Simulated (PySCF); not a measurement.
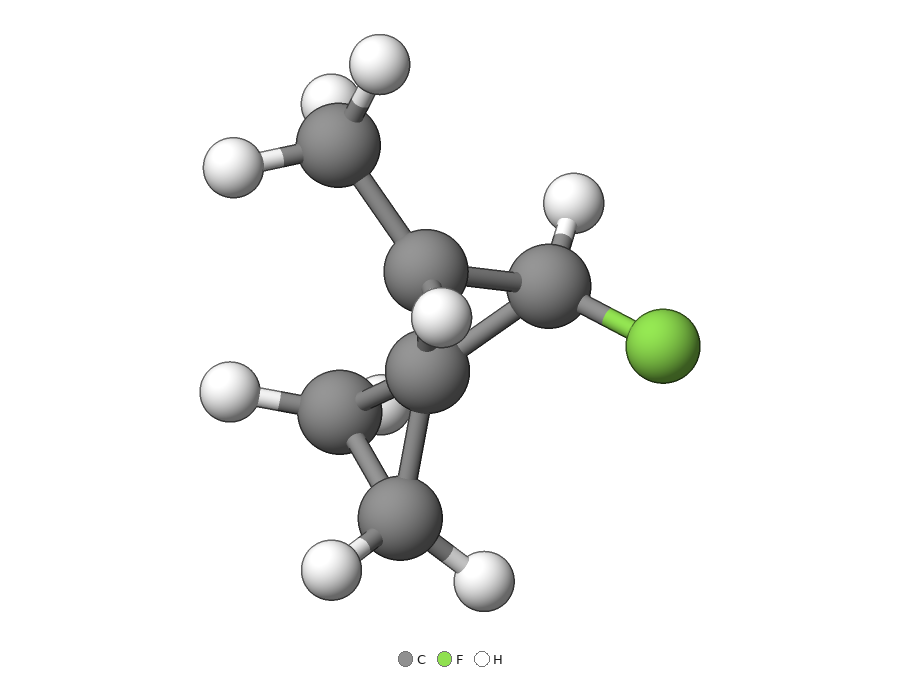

Source: calculation with PySCF.

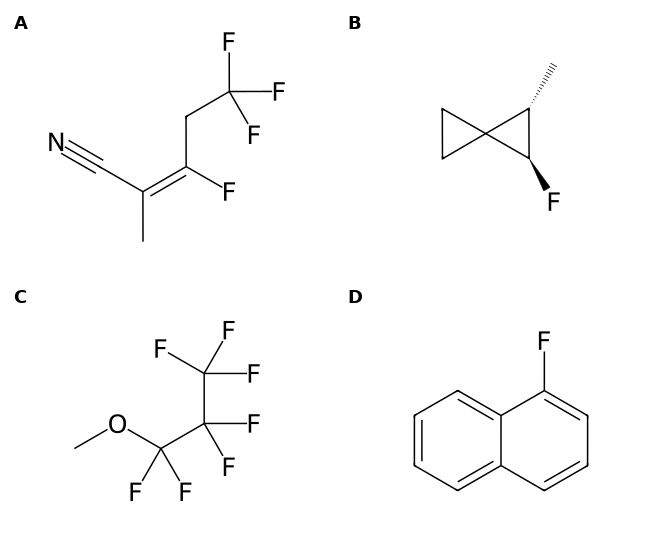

The first picture shows one of the molecules drawn in the second. Which?

Answer. B, `C[C@@H]1[C@@H](F)C12CC2`.

Cost: 4 timed runs behind this (inputs of 15 to 18 atoms) took 1.7 to 3.6 min of wall time each, on one thread of various AMD EPYC, Arm Neoverse and Intel Xeon processors. The hosts were shared, so the times are rough.
